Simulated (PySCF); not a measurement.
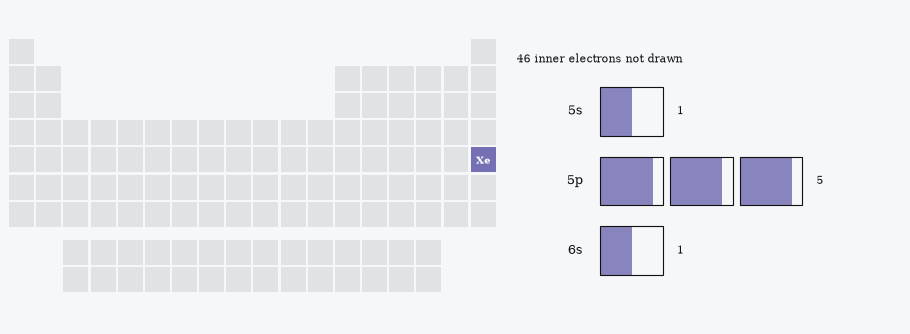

Figure 1. Left, the place of xenon in the periodic table; right, the outer shells of the nominal configuration: a box for each of the 2l + 1 orbitals, shaded by the share of the shell that is filled, with the electron count at the right.

Run report: Xe⁺, atomic calculation

System: Xe⁺, configuration 1s2 2s2 2p6 3s2 3p6 3d10 4s2 4p6 4d10 5s1 5p5 6s1, multiplicity 4.
Method: unrestricted LDA, aug-cc-pwCVDZ-PP with ECP28, scalar-relativistic core potential (PySCF).

The input:
```python
from pyscf import gto, scf, dft, mp, cc
mol = gto.M(atom="Xe 0 0 0", charge=1, spin=3, symmetry="D2h",
            basis="aug-cc-pwCVDZ-PP",
            ecp="aug-cc-pwCVDZ-PP")
mf = dft.UKS(mol, xc="LDA,VWN")
mf.irrep_nelec = {'Ag': (5, 3), 'B1g': (1, 1), 'B2g': (1, 1), 'B3g': (1, 1), 'B1u': (2, 2), 'B2u': (2, 2), 'B3u': (2, 1)}
mf.kernel()
```

The script is an equivalent of what the driver set up; the driver started from orbitals of its own, so the log can be shorter than this script's would be, and it computed the properties (radii, ⟨L²⟩, response) afterwards. It held the occupations shell by shell, which the script's counts by irreducible representation don't always enforce.

Hardware: 1 CPU thread, shared host.

The program's output (extracts):
```
damping factor = 0
level_shift factor = 0
DIIS = <class 'pyscf.scf.diis.CDIIS'>
diis_start_cycle = 1
diis_space = 10
diis_damp = 0
SCF conv_tol = 1e-09
SCF conv_tol_grad = None
number electrons alpha = 14  beta = 11
XC functionals = LDA,VWN
    P. A. M. Dirac.,  Math. Proc. Cambridge Philos. Soc. 26, 376 (1930)
    F. Bloch.,  Z. Phys. 57, 545 (1929)
    S. H. Vosko, L. Wilk, and M. Nusair.,  Can. J. Phys. 58, 1200 (1980)
cycle= 1 E= -327.550184508765  delta_E= -0.0153  |g|= 0.0643  |ddm|= 1.64
cycle= 2 E= -327.551414988961  delta_E= -0.00123  |g|= 0.0216  |ddm|= 0.45
cycle= 3 E= -327.55166736798  delta_E= -0.000252  |g|= 0.0045  |ddm|= 0.163
cycle= 4 E= -327.551673920795  delta_E= -6.55e-06  |g|= 0.000237  |ddm|= 0.0201
cycle= 5 E= -327.551673942755  delta_E= -2.2e-08  |g|= 1.82e-05  |ddm|= 0.00154
cycle= 6 E= -327.551673942928  delta_E= -1.73e-10  |g|= 1.84e-06  |ddm|= 8.49e-05
converged SCF energy = -327.551673942928  <S^2> = 3.7504978  2S+1 = 4.0002489
```

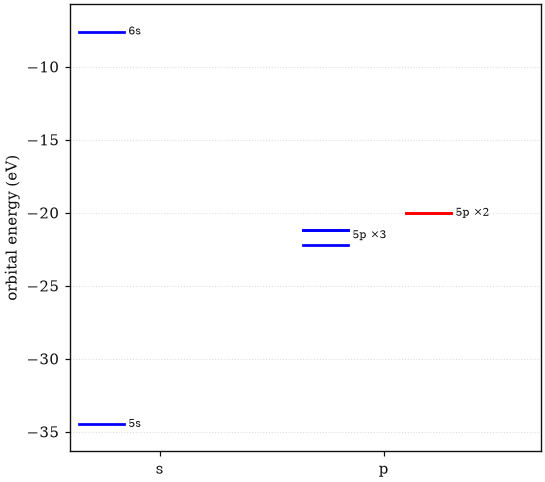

Figure 2. Orbital energies of the mean field, from the top down to −34.5 eV, by angular momentum, α spin at the left of each column and β at the right; ×n counts the orbitals under one label. Empty levels that the record names by l alone aren't drawn. The highest filled orbital is 6s α at −7.60 eV, the lowest empty one s β at −32.8 eV.

Summary:

- outcome: converged
- total energy (valence electrons, under a core potential): −327.551674 hartree
- ⟨S²⟩: 3.750
- ⟨L²⟩: 2.88
- SCF iterations: 6

Notes:

The driver held the occupations shell by shell, and empty s levels lie below the filled 5p. This is not the ground configuration of the species.
